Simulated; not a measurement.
**SrRu3: one candidate of a structure search**

Aim: relax a trial structure of SrRu3 and see where it ends.

Computed with an electronic-structure code (DFT PBE, scalar-relativistic, plane waves, PAW, unless a step's input says otherwise).

2 further runs of the same task are left out: 1 that didn't finish, 1 set aside as unsound or not needed.

### Step 1. The structure to begin with

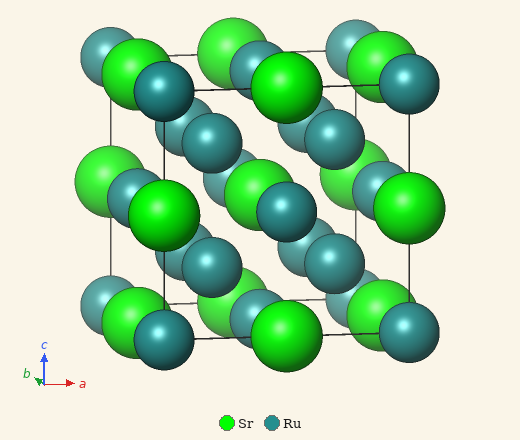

The starting structure, seen slightly off an axis (strontium green, ruthenium teal). Atoms on the faces are drawn again on the opposite ones. The cell drawn here is the conventional one.

As a file:

```cif
data_structure
_symmetry_space_group_name_H-M 'P 1'
_symmetry_Int_Tables_number 1
_cell_length_a 4.5853
_cell_length_b 4.5853
_cell_length_c 4.5853
_cell_angle_alpha 60.000
_cell_angle_beta 60.000
_cell_angle_gamma 60.000
_cell_volume 68.17
loop_
_atom_site_label
_atom_site_type_symbol
_atom_site_fract_x
_atom_site_fract_y
_atom_site_fract_z
_atom_site_occupancy
Sr1 Sr 0.50000 0.50000 0.50000 1
Ru1 Ru 0.25000 0.25000 0.25000 1
Ru2 Ru 0.75000 0.75000 0.75000 1
Ru3 Ru 0.00000 0.00000 0.00000 1
```

The cell is invented: random cell by space group and Wyckoff sites (Fm-3m, No. 225). Its size is a rough estimate.

### Step 2. The guess as it stands, on a coarse mesh

input.yaml

```yaml
crystal:
  lattice:
    - [0.0, 3.24229408, 3.24229408]
    - [3.24229408, 0.0, 3.24229408]
    - [3.24229408, 3.24229408, 0.0]
  atoms:
    - { symbol: Sr, position: [0.5, 0.5, 0.5] }
    - { symbol: Ru, position: [0.25, 0.25, 0.25] }
    - { symbol: Ru, position: [0.75, 0.75, 0.75] }
    - { symbol: Ru, position: [0.0, 0.0, 0.0] }
basis:
  ecutwfc: 420
kpoints:
  mp_grid: { grid: [4, 4, 4] }
hamiltonian:
  xc: pbe
scf:
  occupations: { method: gaussian, width: 0.1 }
  lower_state_search: "off"
output:
  forces: true
  stress: true
  eigenvalues: true
```

The run is started by

```bash
dft run input.yaml --threads 1 --pin off --max-ram 2048MiB --backend cpu --events-out ev --progress --plain --runs-dir out
```

Output, shortened:

```text
[...]
SCF converged after 7 iterations
Free energy (F): -21176.543341 eV
[...]
E sigma→0 (E₀):  -21176.523087 eV
Entropy (-TS):   -0.040508 eV (-10.127 meV/atom)
Fermi energy:    17.899237 eV
[...]
--- Forces (eV/Å), atoms counted from 1 ---
  atom   1  Sr    -0.00000000     0.00000000     0.00000000
  atom   2  Ru    -0.00000000    -0.00000000     0.00000000
  atom   3  Ru    -0.00000000     0.00000000    -0.00000000
  atom   4  Ru    -0.00000000     0.00000000     0.00000000
[...]
--- Stress (GPa, compression-positive) ---
        0.990917      -0.000000      -0.000000
       -0.000000       0.990917      -0.000000
       -0.000000      -0.000000       0.990917
  P = ⅓ Tr σ = 0.9909 GPa (9.909 kbar)
--- Band table (eV; the first three rows and the last of 8) ---
[...]
```

Run time: 0.76 s. Hardware: 1 thread of Intel Xeon 6975P-C (Granite Rapids), shared host; peak memory 0.36 GiB.

Read-out: pressure 1.0 GPa, largest force 0.00 eV/Å, gap on this mesh none (metal). A guess like this is first relaxed loosely on the coarse mesh.

### Step 3. Coarse relaxation

Changes to input.yaml since step 2:

```diff
@@ -23 +23,6 @@
   eigenvalues: true
+relax:
+  adjacent_minimum: "off"
+  f_tol: 0.04
+  max_steps: 70
+  cell: { stress_tol: 0.4 }
```

The run is started by

```bash
dft run input.yaml --threads 1 --pin off --max-ram 2048MiB --backend cpu --events-out ev --progress --plain --runs-dir out
```

Output:

```text
Warning: RAYON_NUM_THREADS=1 ignored (pool sized by the plan → 1); use --threads N
Engine: dft, x86_64-unknown-linux-gnu
Pseudopotentials: kind: paw
Pseudopotential: Sr, paw, valence charge 10, recommended cutoff 420 eV (normal), Sr.paw
Pseudopotential: Ru, paw, valence charge 16, recommended cutoff 420 eV (normal), Ru.paw
Functional definition: PBE
  parameter kappa = 0.804
  parameter beta = 0.06672455060314922
  exchange = pbe_x(kappa = kappa, mu = beta*pi^2/3)
  correlation = pbe_c(beta = beta)
Crystal: 4 atoms, lattice volume = 68.169 Å³
Basis set: ecut = 420 eV, 1363 PW (Γ), exchange–correlation on 64×64×64 points (8 copies of the dense FFT grid, shifted against one another)
Bands: 35, of which v1, the nominal top of the filled ones, is band 29 counted from 1 (28 counted from 0)
Symmetry: 48 space group operations
Space group: Fm-3m (ITA 225), of the structure as read, at distance tolerance 4.1e-5 Å
k-points: 8 of 64
Non-local potential: Sr, projectors of the file, l = 0: 3, l = 1: 2, l = 2: 2
Non-local potential: Ru, projectors of the file, l = 0: 3, l = 1: 2, l = 2: 2, l = 3: 1
PAW form: soft (Blöchl's): semilocal exchange-correlation on the pseudo side does not see the compensation charge
PAW one-centre angular grid: Sr, 110 points (default); XC on 64 Gauss nodes
PAW one-centre angular grid: Ru, 590 points (default); XC on 64 Gauss nodes
Initial density: superposition of atomic densities (neutral atoms: chi_scale 0, normalization atom), corrected by the library's trained network
Initial wavefunctions: pseudopotential atomic-orbital guess
Functional: x = pbe(κ = 0.804, μ = 0.2195149727645171), c = pbe(β = 0.06672455060314922)
SCF iter   1: F=—  HF=-21176.553953 eV  |F-HF|=—  |Δ(HF+E_count)|=         —  Δρ=1.23e-2  dr2=1.74e-1  ethr=1.77e-3  ⟨swp⟩=6.4  Hψ=1166  notcnv=0
preconditioner: auto → Kerker (q_TF=auto, 2.656 Å⁻¹)  [metal: Δε(μ)=0.090 eV  Ē_g=6.411 eV  σ=0.100 eV  W_gap=0.45  n_scr=14 (ndim 8)  ℏωp=25.4 eV  f_vac=0.000  D(μ)=6.68/eV (n_scr^D=64)]
SCF iter   2: F=—  HF=-21176.545653 eV  |F-HF|=—  |Δ(HF+E_count)|=   8.30e-3  Δρ=5.58e-3  dr2=3.57e-2  ethr=3.00e-4  ⟨swp⟩=1.1  Hψ=345  notcnv=0  defer=1
SCF iter   3: F=—  HF=-21176.543316 eV  |F-HF|=—  |Δ(HF+E_count)|=   2.34e-3  Δρ=8.41e-4  dr2=3.90e-4  ethr=6.15e-5  ⟨swp⟩=1.5  Hψ=285  notcnv=0  defer=1
SCF iter   4: F=—  HF=-21176.543337 eV  |F-HF|=—  |Δ(HF+E_count)|=   2.07e-5  Δρ=2.08e-4  dr2=4.02e-5  ethr=6.73e-7  ⟨swp⟩=2.4  Hψ=502  notcnv=0  defer=1
SCF iter   5: F=—  HF=-21176.543341 eV  |F-HF|=—  |Δ(HF+E_count)|=   4.20e-6  Δρ=4.86e-5  dr2=1.27e-6  ethr=6.94e-8  ⟨swp⟩=2.2  Hψ=409  notcnv=0  defer=1
SCF iter   6: F=—  HF=-21176.543341 eV  |F-HF|=—  |Δ(HF+E_count)|=   8.02e-8  Δρ=1.15e-5  dr2=1.02e-7  ethr=1.72e-10  ⟨swp⟩=7.8  Hψ=1371  notcnv=0
SCF iter   7: F=-21176.543341 eV  HF=-21176.543341 eV  |F-HF|=4.10e-9  |Δ(HF+E_count)|=   4.00e-9  Δρ=2.22e-6  dr2=5.24e-9  ethr=1.72e-10  ⟨swp⟩=4.1  Hψ=891  notcnv=0
SCF 1 converged in 7 iterations: F = -21176.543341 eV  dr2 = 5.24e-9
relax step   1: F+E_penalty+E_count = -21176.54334128 eV  Δ(F+E_penalty+E_count) = +0.000e0 eV  max|allowed force component| = 2.082e-17 eV/Å  Δτ_max = 0.0000 Å  P = +0.991 GPa  Ω = 68.169 Å³  (7 SCF iters, dr2 threshold 1.00e-7 eV, accepted)
Crystal: 4 atoms, lattice volume = 69.401 Å³
Initial density: handed on by an earlier stage of this run
Initial wavefunctions: those handed on with the density
iter 1 solved again at ethr=1.34e-5 eV; its pass at ethr=3.10e-3 eV (dr2=7.75e-3 eV) is discarded
SCF iter   1: F=—  HF=-21176.542542 eV  |F-HF|=—  |Δ(HF+E_count)|=         —  Δρ=2.59e-3  dr2=8.03e-3  ethr=1.34e-5  ⟨swp⟩=2.0  Hψ=1269  notcnv=0
preconditioner: auto → Kerker (q_TF=auto, 2.648 Å⁻¹)  [metal: Δε(μ)=0.056 eV  Ē_g=6.346 eV  σ=0.100 eV  W_gap=0.30  n_scr=14 (ndim 8)  ℏωp=25.2 eV  f_vac=0.000  D(μ)=8.18/eV (n_scr^D=112)]
SCF iter   2: F=—  HF=-21176.541489 eV  |F-HF|=—  |Δ(HF+E_count)|=   1.05e-3  Δρ=1.27e-3  dr2=1.94e-3  ethr=1.34e-5  ⟨swp⟩=1.1  Hψ=281  notcnv=0
SCF iter   3: F=—  HF=-21176.541218 eV  |F-HF|=—  |Δ(HF+E_count)|=   2.71e-4  Δρ=2.90e-4  dr2=4.64e-5  ethr=3.35e-6  ⟨swp⟩=2.0  Hψ=352  notcnv=0
SCF iter   4: F=—  HF=-21176.541203 eV  |F-HF|=—  |Δ(HF+E_count)|=   1.45e-5  Δρ=6.40e-5  dr2=4.55e-6  ethr=8.00e-8  ⟨swp⟩=2.5  Hψ=472  notcnv=0
SCF iter   5: F=—  HF=-21176.541203 eV  |F-HF|=—  |Δ(HF+E_count)|=   5.31e-7  Δρ=3.11e-5  dr2=7.12e-7  ethr=7.85e-9  ⟨swp⟩=2.4  Hψ=463  notcnv=0
SCF iter   6: F=-21176.541203 eV  HF=-21176.541203 eV  |F-HF|=2.80e-8  |Δ(HF+E_count)|=   1.31e-7  Δρ=7.15e-6  dr2=4.01e-8  ethr=6.90e-10  ⟨swp⟩=5.2  Hψ=1025  notcnv=0
SCF 2 converged in 6 iterations: F = -21176.541203 eV  dr2 = 4.01e-8
relax step   2: F+E_penalty+E_count = -21176.54120280 eV  Δ(F+E_penalty+E_count) = +2.138e-3 eV  max|allowed force component| = 1.295e-16 eV/Å  Δτ_max = 0.0000 Å  P = -1.432 GPa  Ω = 69.401 Å³  energy of the carried Pulay correction = -2.862e-4 eV  (6 SCF iters, dr2 threshold 4.00e-7 eV, rejected (line search))
Crystal: 4 atoms, lattice volume = 68.668 Å³
iter 1 solved again at ethr=4.72e-6 eV; its pass at ethr=3.10e-3 eV (dr2=2.74e-3 eV) is discarded
SCF iter   1: F=—  HF=-21176.545196 eV  |F-HF|=—  |Δ(HF+E_count)|=         —  Δρ=1.55e-3  dr2=2.81e-3  ethr=4.72e-6  ⟨swp⟩=1.8  Hψ=1258  notcnv=0
preconditioner: auto → Kerker (q_TF=auto, 2.653 Å⁻¹)  [metal: Δε(μ)=0.062 eV  Ē_g=6.401 eV  σ=0.100 eV  W_gap=0.33  n_scr=14 (ndim 8)  ℏωp=25.3 eV  f_vac=0.000  D(μ)=8.38/eV (n_scr^D=112)]
SCF iter   2: F=—  HF=-21176.544830 eV  |F-HF|=—  |Δ(HF+E_count)|=   3.66e-4  Δρ=7.49e-4  dr2=6.63e-4  ethr=4.72e-6  ⟨swp⟩=1.1  Hψ=281  notcnv=0
SCF iter   3: F=—  HF=-21176.544733 eV  |F-HF|=—  |Δ(HF+E_count)|=   9.73e-5  Δρ=1.68e-4  dr2=1.81e-5  ethr=1.14e-6  ⟨swp⟩=2.0  Hψ=347  notcnv=0
SCF iter   4: F=—  HF=-21176.544715 eV  |F-HF|=—  |Δ(HF+E_count)|=   1.74e-5  Δρ=2.72e-5  dr2=7.23e-7  ethr=3.13e-8  ⟨swp⟩=2.5  Hψ=466  notcnv=0
SCF iter   5: F=—  HF=-21176.544726 eV  |F-HF|=—  |Δ(HF+E_count)|=   1.10e-5  Δρ=6.12e-6  dr2=2.71e-8  ethr=1.25e-9  ⟨swp⟩=2.0  Hψ=395  notcnv=0
SCF iter   6: F=—  HF=-21176.544726 eV  |F-HF|=—  |Δ(HF+E_count)|=  6.48e-10  Δρ=2.47e-6  dr2=4.22e-9  ethr=4.41e-12  ⟨swp⟩=5.5  Hψ=1194  notcnv=0
SCF iter   7: F=-21176.544726 eV  HF=-21176.544726 eV  |F-HF|=3.64e-12  |Δ(HF+E_count)|=  3.86e-10  Δρ=2.80e-7  dr2=4.28e-11  ethr=4.41e-12  ⟨swp⟩=4.0  Hψ=880  notcnv=0
SCF 3 converged in 7 iterations: F = -21176.544726 eV  dr2 = 4.28e-11
relax step   3: F+E_penalty+E_count = -21176.54472624 eV  Δ(F+E_penalty+E_count) = -1.385e-3 eV  max|allowed force component| = 8.789e-17 eV/Å  Δτ_max = 0.0000 Å  P = -0.019 GPa  Ω = 68.668 Å³  energy of the carried Pulay correction = -1.165e-4 eV  (7 SCF iters, accepted)
Initial wavefunctions: pseudopotential atomic-orbital guess (no wavefunctions were taken with the density)
iter 1 solved again at ethr=7.13e-7 eV; its pass at ethr=3.10e-3 eV (dr2=4.13e-4 eV) is discarded
SCF iter   1: F=—  HF=-21176.544838 eV  |F-HF|=—  |Δ(HF+E_count)|=         —  Δρ=1.37e-5  dr2=2.61e-8  ethr=7.13e-7  ⟨swp⟩=3.4  Hψ=1881  notcnv=0
eigensolver tolerance schedule: the retry pair's looser diagonalisation over-reported the residual by 15831.71 of it (diagonalisation noise at an unbounded share of the residual, at the tolerance the schedule requests for it); recorded, not acted on — ethr = c·dr2/N_el stays at c = 1.0e-1
preconditioner: auto → Kerker (q_TF=auto, 2.653 Å⁻¹)  [metal: Δε(μ)=0.060 eV  Ē_g=6.397 eV  σ=0.100 eV  W_gap=0.33  n_scr=14 (ndim 8)  ℏωp=25.3 eV  f_vac=0.000  D(μ)=8.23/eV (n_scr^D=112)]
SCF iter   2: F=—  HF=-21176.544827 eV  |F-HF|=—  |Δ(HF+E_count)|=   1.03e-5  Δρ=7.23e-6  dr2=6.37e-9  ethr=4.50e-11  ⟨swp⟩=3.9  Hψ=799  notcnv=0
iter 3 did not close the SCF: its close was put off for the readings that it lacked (scf_convergence_deferred on its scf_iter line)
SCF iter   3: F=-21176.544827 eV  HF=-21176.544827 eV  |F-HF|=1.31e-10  |Δ(HF+E_count)|=   1.64e-9  Δρ=2.65e-6  dr2=9.01e-10  ethr=1.10e-11  ⟨swp⟩=2.2  Hψ=514  notcnv=0
iter 4 did not close the SCF: its close was put off for the readings that it lacked (scf_convergence_deferred on its scf_iter line)
SCF iter   4: F=-21176.544827 eV  HF=-21176.544827 eV  |F-HF|=0.00e0  |Δ(HF+E_count)|=  3.64e-10  Δρ=1.90e-7  dr2=1.56e-11  ethr=1.55e-12  ⟨swp⟩=2.0  Hψ=487  notcnv=0
iter 5 did not close the SCF: its close was put off for the readings that it lacked (scf_convergence_deferred on its scf_iter line)
SCF iter   5: F=-21176.544827 eV  HF=-21176.544827 eV  |F-HF|=0.00e0  |Δ(HF+E_count)|=  7.28e-12  Δρ=8.24e-8  dr2=4.16e-12  ethr=1.00e-12  ⟨swp⟩=1.0  Hψ=280  notcnv=0
iter 6 did not close the SCF: its close was put off for the readings that it lacked (scf_convergence_deferred on its scf_iter line)
SCF iter   6: F=-21176.544827 eV  HF=-21176.544827 eV  |F-HF|=0.00e0  |Δ(HF+E_count)|=    0.00e0  Δρ=2.04e-8  dr2=3.83e-13  ethr=1.00e-12  ⟨swp⟩=1.0  Hψ=280  notcnv=0
SCF iter   7: F=-21176.544827 eV  HF=-21176.544827 eV  |F-HF|=0.00e0  |Δ(HF+E_count)|=  7.28e-12  Δρ=6.23e-9  dr2=2.20e-14  ethr=1.00e-12  ⟨swp⟩=1.1  Hψ=593  notcnv=0
SCF 4 converged in 7 iterations: F = -21176.544827 eV  dr2 = 2.20e-14
relax step   4: F+E_penalty+E_count = -21176.54482744 eV  Δ(F+E_penalty+E_count) = -1.012e-4 eV  max|allowed force component| = 1.041e-16 eV/Å  Δτ_max = 0.0000 Å  P = -0.021 GPa  Ω = 68.668 Å³  stress off target by 2.08e-2 GPa  SCF on the basis re-selected at this cell (its energy is not comparable with the rows above)  (7 SCF iters)
basis re-selected at this cell: Δ(F+E_penalty+E_count) = -1.012e-4 eV, ΔP = -0.002 GPa vs the last step (what re-selecting the basis moved, of the pressure what is left beyond the Pulay correction that the steps carried, after the strain that the cell walked since its last selection, with what the two solves' SCF thresholds leave and, on support functions, any second-order correction that the steps lacked; it is no measure of the basis error at this ecutwfc). This SCF's stress stands 2.08e-2 GPa from its target on what of the cell is left free (relax.cell.stress_tol is 4.00e-1 GPa) and its largest allowed force component is 1.04e-16 eV/Å (relax.f_tol is 4.00e-2 eV/Å): within both
SCF converged after 7 iterations
Free energy (F): -21176.544827 eV
Harris-Foulkes:  -21176.544827 eV  (|F-HF|=0.00e0)
Internal energy: -21176.503657 eV  (E = F + TS)
E sigma→0 (E₀):  -21176.524242 eV
Entropy (-TS):   -0.041170 eV (-10.292 meV/atom)
Fermi energy:    17.735737 eV
--- Per-component energies (eV) ---
  E_band       = -391.800814
  E_kinetic    = 1794.504039
  E_local      = -5155.745105  (includes V_loc(G=0)·N_el)
  E_nonlocal   = 1239.421319
  E_hartree    = 1659.109039
  E_xc         = -743.678143
  E_vxc        = -877.884713  (∫ρ·V_xc dr)
  E_paw        = -13079.999964  (= ΣΔE_a)
  E_vpaw       = -710.313920  (= ΣTr[D̂ρ^β])
  E_aug_tail   = -0.000510  (compensation charges beyond the density's cutoff)
  E_ewald      = -6890.114332
  E_smearing   = -0.041170  (= −TS)
  E_closure    = 0.000000  (closes the sum)
  Σ components = -21176.544827   (vs F -21176.544827, Δ=0.00e0)
--- Forces (eV/Å), atoms counted from 1 ---
  atom   1  Sr     0.00000000    -0.00000000     0.00000000
  atom   2  Ru     0.00000000     0.00000000     0.00000000
  atom   3  Ru    -0.00000000    -0.00000000     0.00000000
  atom   4  Ru    -0.00000000     0.00000000    -0.00000000
  max |Σ_I F_I| component: 6.48e-17 eV/Å
--- Stress (GPa, compression-positive) ---
       -0.020766      -0.000000      -0.000000
       -0.000000      -0.020766       0.000000
       -0.000000       0.000000      -0.020766
  P = ⅓ Tr σ = -0.0208 GPa (-0.208 kbar)
--- Band table (eV; the first three rows and the last of 8) ---
  k-point 0: bands = ["-54.9285", "-54.5265", "-54.5175", "-24.9332", "-24.9332", "-24.9332", "-24.5897", "-24.5897", "-24.5897", "-24.4845", "-24.4845", "-24.4845", "-15.9799", "1.6344", "1.6344", "1.6344", "11.8688", "13.3914", "13.3914", "15.1198", "15.1198", "15.1198", "15.6775", "15.6775", "15.6775", "17.0503", "17.0503", "17.0503", "17.7525", "17.7525", "18.1411", "18.1411", "22.1973", "22.1973", "22.1973"]
  k-point 1: bands = ["-54.9266", "-54.5264", "-54.5195", "-24.9430", "-24.9430", "-24.9344", "-24.5748", "-24.5748", "-24.5576", "-24.5199", "-24.4898", "-24.4898", "-15.9688", "1.5730", "1.6328", "1.6328", "12.8192", "13.9401", "13.9401", "14.4976", "14.8887", "14.8887", "15.7148", "15.7148", "15.8435", "16.6608", "16.6608", "17.1816", "17.6920", "17.6920", "18.2333", "18.2333", "19.6041", "21.8329", "21.8329"]
  k-point 2: bands = ["-54.9246", "-54.5246", "-54.5233", "-24.9523", "-24.9523", "-24.9310", "-24.5589", "-24.5589", "-24.5584", "-24.5270", "-24.4967", "-24.4967", "-15.9581", "1.5188", "1.6314", "1.6314", "14.3225", "14.6338", "14.6338", "14.7943", "15.0600", "15.3001", "15.3001", "15.3349", "15.3349", "15.8387", "15.8387", "15.9923", "17.6544", "17.6544", "18.3410", "18.3410", "19.3404", "21.3881", "21.3881"]
  k-point 7: bands = ["-54.9234", "-54.5246", "-54.5246", "-24.9792", "-24.9360", "-24.9360", "-24.6022", "-24.5211", "-24.5153", "-24.5153", "-24.5146", "-24.5145", "-15.9529", "1.5792", "1.5792", "1.6407", "13.8250", "13.9801", "13.9801", "14.5270", "14.9086", "15.4365", "15.4365", "16.1907", "16.2040", "16.2040", "16.2918", "16.9601", "17.8567", "17.8567", "18.6258", "18.7638", "19.0793", "20.0475", "20.0475"]
--- Relaxed structure (3 steps of the walk, 2 accepted, 1 SCFs on fresh bases) ---
  F+E_penalty+E_count = -21176.54482744 eV   max|allowed force component| = 1.041e-16 eV/Å   (the final SCF, on the basis selected at the relaxed cell)
  cell:  # Å, volume = 68.6676 Å³
    - [-5.09537203289559e-35, 3.2501798600992435, 3.2501798600992435]
    - [3.2501798600992435, -5.09537203289559e-35, 3.2501798600992435]
    - [3.2501798600992435, 3.2501798600992435, 2.547686016447795e-35]
  atoms:
    - { symbol: Sr, position: [0.49999999999999994, 0.49999999999999994, 0.49999999999999994] }
    - { symbol: Ru, position: [0.24999999999999997, 0.24999999999999997, 0.24999999999999997] }
    - { symbol: Ru, position: [0.7499999999999999, 0.7499999999999999, 0.7499999999999999] }
    - { symbol: Ru, position: [-3.3857354206682776e-35, 4.487888013347271e-35, 2.2255747967956526e-35] }
```

It took 3.2 s on 1 thread of Intel Xeon 6975P-C (Granite Rapids), shared host; peak memory 0.38 GiB.

Step by step:

| step | E - E(step 1) (eV/cell) | largest force component (eV/Å) | pressure (GPa) | volume (Å³) |
| --- | --- | --- | --- | --- |
| 1 | 0.0000 | 0.0000 | 0.99 | 68.17 |
| 2 | 0.0021 | 0.0000 | -1.43 | 69.40 |
| 3 | -0.0014 | 0.0000 | -0.02 | 68.67 |
| 4 | -0.0015 | 0.0000 | -0.02 | 68.67 |

Step 1 is the start. Step 4 repeats the geometry before it on a plane-wave basis chosen anew for that cell, so its energy need not be comparable with the rows above. Step 2 was tried and not accepted.

Lengths and angles in the start's conventional setting:

|  | before | after | change |
| --- | --- | --- | --- |
| a (Å) | 6.485 | 6.500 | +0.2 % |
| b (Å) | 6.485 | 6.500 | +0.2 % |
| c (Å) | 6.485 | 6.500 | +0.2 % |
| volume (Å³/atom) | 17.04 | 17.17 | +0.7 % |
| shortest distance (Å) | 2.808 | 2.815 | +0.2 % |
| space group (0.01 Å) | Fm-3m | Fm-3m | same |

The run keeps the 48 symmetry operations of the start, so it could not have lowered the symmetry.

### Step 4. Spin check on a coarse mesh

input.yaml

```yaml
crystal:
  lattice:
    - [0.0, 3.2501798601, 3.2501798601]
    - [3.2501798601, 0.0, 3.2501798601]
    - [3.2501798601, 3.2501798601, 0.0]
  atoms:
    - { symbol: Sr, position: [0.5, 0.5, 0.5] }
    - { symbol: Ru, position: [0.25, 0.25, 0.25], spin: 1.0 }
    - { symbol: Ru, position: [0.75, 0.75, 0.75], spin: 1.0 }
    - { symbol: Ru, position: [0.0, 0.0, 0.0], spin: 1.0 }
basis:
  ecutwfc: 420
kpoints:
  mp_grid: { grid: [4, 4, 4] }
hamiltonian:
  xc: pbe
scf:
  occupations: { method: gaussian, width: 0.1 }
  lower_state_search: "off"
output:
  forces: true
  stress: true
  eigenvalues: true
  populations: true
magnetization:
  spin_polarized: true
```

The run is started by

```bash
dft run input.yaml --threads 1 --pin off --max-ram 2048MiB --backend cpu --events-out ev --progress --plain --runs-dir out
```

Output, shortened:

```text
[...]
SCF converged after 17 iterations
Magnetization: 1.2678 μB (29.6339 up, 28.3661 down)
Absolute magnetization: 1.3203 μB (∫|ρ↑−ρ↓|, with the PAW one-centre terms)
Spin contamination: 0.0111 ħ² per cell (⟨S²⟩ above its minimum at these occupations)
Per-site moments (μB) at R_I (Å): [(-0.001159624575308628, 1.1610795593575005), (0.2977381561750192, 1.1610795593575005), (0.29773815617501936, 1.1610795593575005), (0.6528774136347661, 1.1610795593575005)]
Free energy (F): -21176.550344 eV
[...]
E sigma→0 (E₀):  -21176.533979 eV
Entropy (-TS):   -0.032729 eV (-8.182 meV/atom)
Fermi energy:    17.762803 eV
[...]
--- Forces (eV/Å), atoms counted from 1 ---
  atom   1  Sr     0.00000000     0.00000000     0.00000000
  atom   2  Ru     0.00000000    -0.00000000     0.00000000
  atom   3  Ru    -0.00000000    -0.00000000     0.00000000
  atom   4  Ru    -0.00000000     0.00000000    -0.00000000
[...]
--- Stress (GPa, compression-positive) ---
        0.492406       0.000000       0.000000
        0.000000       0.492406       0.000000
        0.000000       0.000000       0.492406
  P = ⅓ Tr σ = 0.4924 GPa (4.924 kbar)
--- Band table (eV; the first three rows and the last of 16) ---
[...]
--- Löwdin populations: 4 sites ---
  site symbol       q [e]    m [muB]
     0     Sr      8.5266    -0.0123
     1     Ru     16.3874     0.3040
     2     Ru     16.3874     0.3040
     3     Ru     16.0231     0.6921
  spilling = 0.011646 (of n_electrons = 58.000000)
```

Run time: 2.6 s. Hardware: 1 thread of Intel Xeon 6975P-C (Granite Rapids), shared host; peak memory 0.38 GiB.

Site by site:

```
atom  moment in the atom's sphere (μB)  Löwdin electrons
 Sr1                              0.00              8.53
 Ru2                              0.30             16.39
 Ru3                              0.30             16.39
 Ru4                              0.65             16.02
```

The Löwdin counts miss 0.68 of the 58 electrons, which the atomic orbitals do not span, so they are no charges.

The same cell is solved with trial moments on Ru. The largest site moment that stays is 0.65 μB and the cell's total 1.27 μB. The workflow keeps spin only above 0.25 μB on a site, so spin is kept from here on.

(Part 1 of 2 ends here.)
